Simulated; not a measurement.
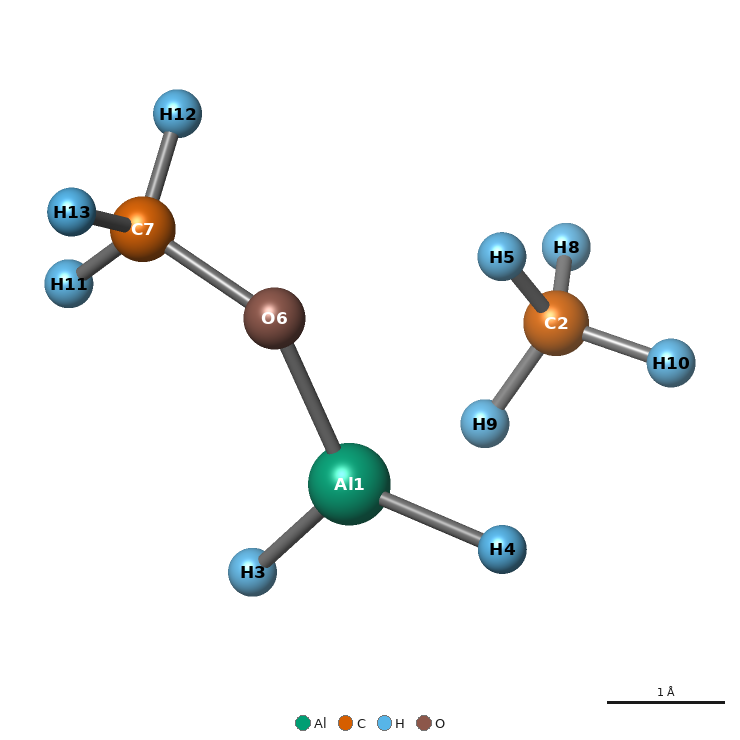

The atoms are numbered. The computed structure is the end point of a PBE0-D4/def2-TZVP optimisation.

Give the bond lengths.

```tsv
bond	length (Å)
Al1–H3	1.587
Al1–H4	1.577
Al1–O6	1.692
C2–H5	1.093
C2–H8	1.090
C2–H9	1.095
C2–H10	1.088
O6–C7	1.396
C7–H11	1.098
C7–H12	1.096
C7–H13	1.095
```

Cost: a run of the PBE0-D4/def2-TZVP calculation behind this (13 atoms in its input) took 70 s (wall time) on 4 threads of Arm Neoverse V2. The host was shared with other jobs. The program was a development build.
